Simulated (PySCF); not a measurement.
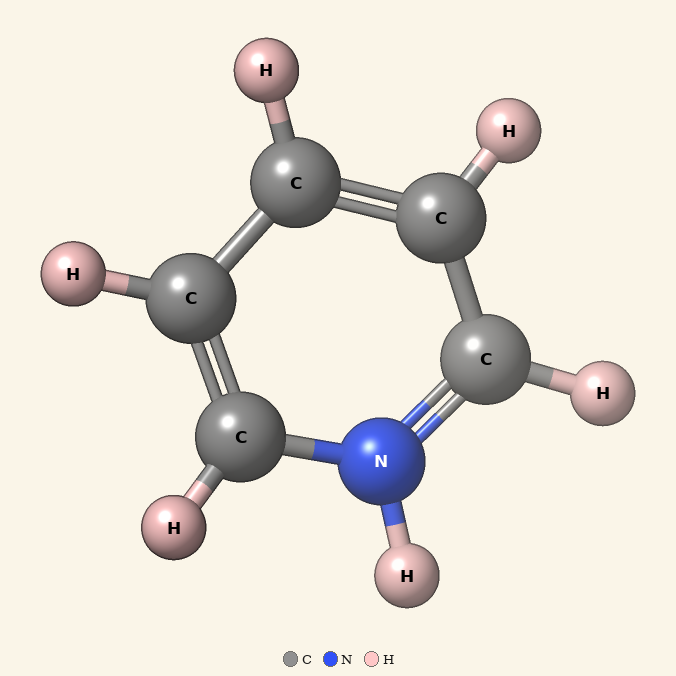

Orthographic view. Distant atoms are faded towards the background colour. Charge +1, singlet. Geometry: a distorted geometry made from a computed GFN2-xTB structure, not a minimum.

### Give the standard InChI.

InChI=1S/C5H5N/c1-2-4-6-5-3-1/h1-5H/p+1

Run time: the PBE0/pcSseg-1 NMR shielding run behind this (12 atoms in its input) took 12 s of wall time on one thread (processor not recorded).
